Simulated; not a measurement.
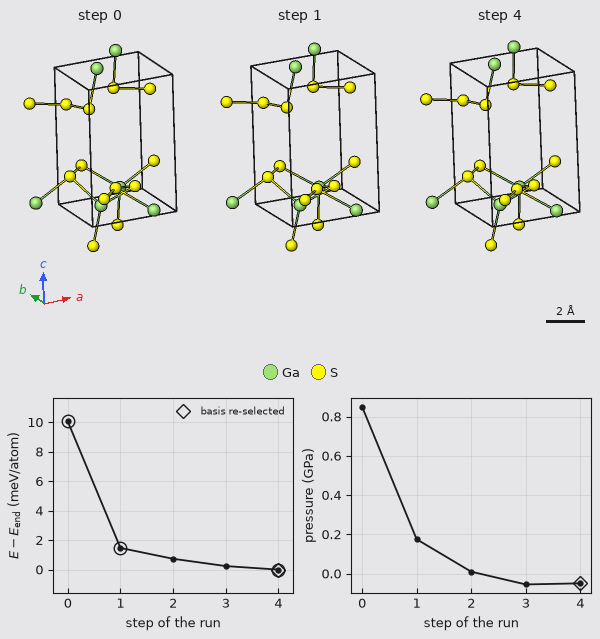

Frames of a relaxation of a crystal of GaS₃ (a generated structure, set up in P1) (coarse preliminary run), marked on the history of the run. The picture is a ball-and-stick view of the cell of the calculation, seen slightly off an axis.

The calculation used an electronic-structure code, DFT PBE, scalar-relativistic, plane waves, PAW. (plane-wave cutoff 420 eV; k-point mesh 4 × 4 × 4; occupations gaussian; smearing width 0.1 eV; no spin polarisation; cell and atoms relaxed; force threshold 0.04 eV/Å; at most 70 steps)

### What happens along the run?

The largest move relative to the cell is that of an S atom, 0.12 Å along [−3 1 2]. By element the largest moves are S 0.12 Å, Ga 0.03 Å. The volume changes by +7.6 %, with a 5.323 → 5.443 Å (+2.3 %), b 5.325 → 5.429 Å (+1.9 %), c 7.461 → 7.638 Å (+2.4 %), α 85.1° → 84.3°, β 87.3° → 88.0°, γ 78.0° → 80.9°. Among the contacts that change: Ga–S 2.385 → 2.424 Å, Ga–S 2.420 → 2.444 Å, S–S 2.083 → 2.073 Å, S–S 2.130 → 2.135 Å. Among the angles between lasting bonds that change: S–Ga–S 105.2° → 110.8°, Ga–S–Ga 89.7° → 95.2°, Ga–S–Ga 94.2° → 97.9°. The space group stays P1 (No. 1). Over 3 accepted moves (4 points after the start) the energy falls by 10.1 meV per atom. Largest force component: 0.085 eV/Å at the start, 0.036 eV/Å at the end. Pressure: 0.85 GPa at the start and −0.05 GPa at the end. The SCF was repeated once at an unchanged geometry on a basis and grid sized afresh for the cell, which shifted the energy by 0.2 meV per atom at most. The run took 64 s on 1 thread of Intel(R) Xeon(R) 6975P-C (Granite Rapids), with other jobs on the host, peak memory 0.57 GiB. Energy changes below include the shifts from bases selected anew. From step 0 to 1: an S atom moves most (0.08 Å), volume +5.3 %, energy −8.6 meV per atom. From step 1 to 4: an S atom moves most (0.07 Å), volume +2.2 %, energy −1.5 meV per atom.
